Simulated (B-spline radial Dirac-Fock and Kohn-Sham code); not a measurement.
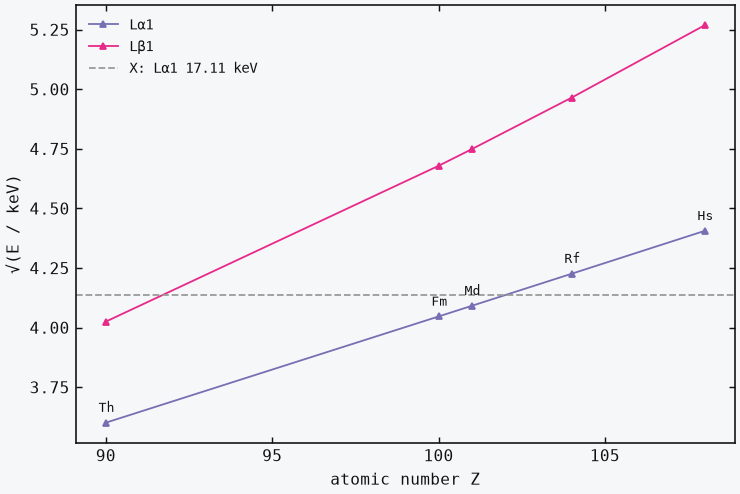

A Moseley plot: square roots of X-ray line energies of free neutral atoms against atomic number. Computed with a B-spline radial atomic code: Dirac–Fock ΔSCF (average of configuration, Fermi nucleus, Breit and QED terms, no correlation).

Q: The dashed line marks the Lα1 energy of an element X that is left out of the plot. Which element is it?

A: Nobelium, Z = 102: Lα1 = 17.11 keV falls between Md (16.74 keV) and Rf (17.86 keV), and √E is nearly linear in Z.
